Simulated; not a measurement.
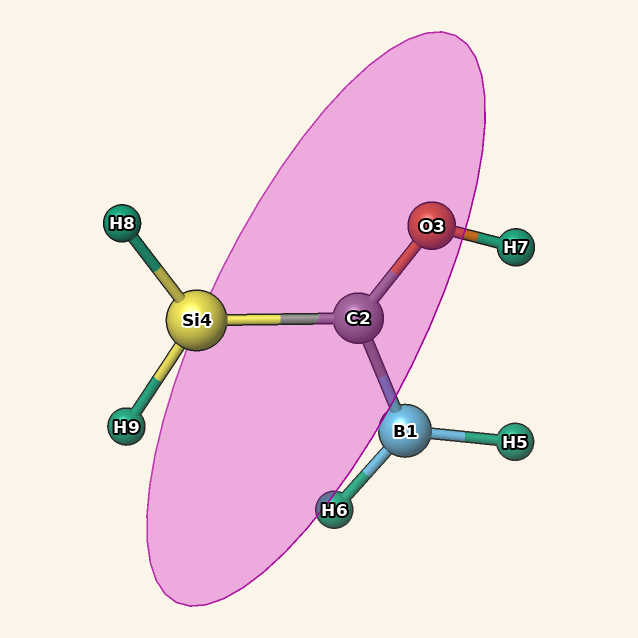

A disc through the centre of mass is drawn in. Depth is shown by fading: the farther an atom, the more it takes the colour of the background. The computed structure is the end point of a PBE-D4/def2-SVP optimisation. No frequency run is at hand to confirm it as a minimum.

**Is the plane of the disc a mirror plane of the structure?**

No. The point group is Cs, with 1 mirror plane, and this plane isn't one of its mirror planes.

A run of the calculation behind this (9 atoms in its input) needed 12 s of wall time on 2 threads of AMD EPYC 7R43. The host was shared with other jobs. The program was a development build.
